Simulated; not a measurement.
**Li2As5: from a guess to a relaxed structure**

Aim: relax a trial structure of Li2As5 and see where it ends.

Method: DFT PBE, scalar-relativistic, plane waves, PAW.

1 further run of the same task is left out (it didn't finish).

## Step 1: Starting point

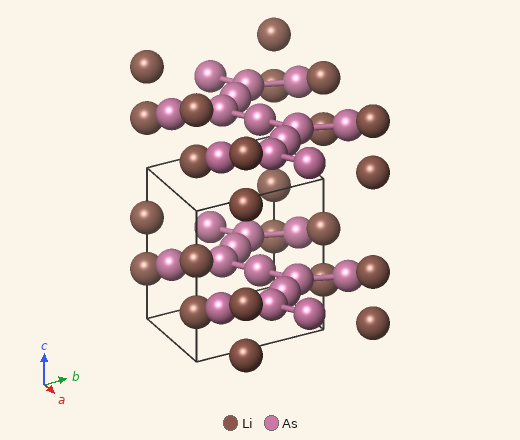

Start, viewed slightly off an axis; lithium brown, arsenic pink. 2×1×2 cells are drawn. Atoms on the faces are drawn again on the opposite ones.

Coordinates:

```cif
data_structure
_symmetry_space_group_name_H-M 'P6/mmm'
_symmetry_Int_Tables_number 191
_cell_length_a 5.9598
_cell_length_b 5.9598
_cell_length_c 5.0925
_cell_angle_alpha 90.000
_cell_angle_beta 90.000
_cell_angle_gamma 120.000
_cell_volume 156.65
loop_
_atom_site_label
_atom_site_type_symbol
_atom_site_symmetry_multiplicity
_atom_site_Wyckoff_symbol
_atom_site_fract_x
_atom_site_fract_y
_atom_site_fract_z
_atom_site_occupancy
Li1 Li 2 e 0.00000 0.00000 0.66996 1
As1 As 2 d 0.33333 0.66667 0.50000 1
As2 As 3 g 0.50000 0.00000 0.50000 1
```

Recipe of the guess: random cell by space group and Wyckoff sites (P6/mmm, No. 191). Lengths come from tabulated atomic sizes and are only a guess.

## Step 2: Probe: one point on a coarse mesh

input.yaml reads:

```yaml
crystal:
  lattice:
    - [5.95978643, 0.0, 0.0]
    - [-2.97989321, 5.16132645, 0.0]
    - [0.0, 0.0, 5.09254235]
  atoms:
    - { symbol: Li, position: [0.0, 0.0, 0.6699625] }
    - { symbol: Li, position: [0.0, 0.0, 0.3300375] }
    - { symbol: As, position: [0.33333333, 0.66666667, 0.5] }
    - { symbol: As, position: [0.66666667, 0.33333333, 0.5] }
    - { symbol: As, position: [0.5, 0.0, 0.5] }
    - { symbol: As, position: [0.0, 0.5, 0.5] }
    - { symbol: As, position: [0.5, 0.5, 0.5] }
basis:
  ecutwfc: 420
kpoints:
  mp_grid: { grid: [3, 3, 4] }
hamiltonian:
  xc: pbe
scf:
  occupations: { method: gaussian, width: 0.1 }
  lower_state_search: "off"
output:
  forces: true
  stress: true
  eigenvalues: true
```

On the command line:

```sh
$ dft run input.yaml --threads 1 --pin off --max-ram 2048MiB --backend cpu --events-out ev --progress --plain --runs-dir out
```

What it wrote, cut to the lines that bear on the results:

```text
Warning: RAYON_NUM_THREADS=1 ignored (pool sized by the plan → 1); use --threads N
[...]
Pseudopotentials: kind: paw
Pseudopotential: Li, paw, valence charge 3, recommended cutoff 420 eV (normal), Li.paw
Pseudopotential: As, paw, valence charge 15, recommended cutoff 420 eV (normal), As.paw
Functional definition: PBE
[...]
Crystal: 7 atoms, lattice volume = 156.649 Å³
Basis set: ecut = 420 eV, 3053 PW (Γ), exchange–correlation on 80×80×72 points (8 copies of the dense FFT grid, shifted against one another)
Bands: 49, of which v1, the nominal top of the filled ones, is band 41 counted from 1 (40 counted from 0)
Symmetry: 24 space group operations
Space group: P6/mmm (ITA 191), of the structure as read, at distance tolerance 5.4e-5 Å
[...]
Free energy (F): -24647.795785 eV
[...]
E sigma→0 (E₀):  -24647.793976 eV
Entropy (-TS):   -0.003617 eV (-0.517 meV/atom)
Fermi energy:    8.221724 eV
[...]
--- Forces (eV/Å), atoms counted from 1 ---
  atom   1  Li     0.00000000     0.00000000     2.59651023
  atom   2  Li     0.00000000     0.00000000    -2.59651023
  atom   3  As    -0.00000000     0.00000000     0.00000000
  atom   4  As     0.00000000    -0.00000000     0.00000000
  atom   5  As     0.00000000     0.00000000     0.00000000
  atom   6  As    -0.00000000     0.00000000     0.00000000
  atom   7  As     0.00000000     0.00000000     0.00000000
[...]
--- Stress (GPa, compression-positive) ---
      154.872513      -0.000000       0.000000
       -0.000000     154.872513       0.000000
        0.000000       0.000000       4.723127
  P = ⅓ Tr σ = 104.8227 GPa (1048.227 kbar)
--- Band table (eV; the first three rows and the last of 9) ---
[...]
```

Wall time 1.4 s (1 thread of AMD EPYC 9R45 (Zen 5), shared host); peak memory 0.44 GiB.

Read-out: pressure 104.8 GPa, largest force 2.60 eV/Å, gap on this mesh none (metal). A cheap, loose relaxation comes first.

[end of part 1 of 4]
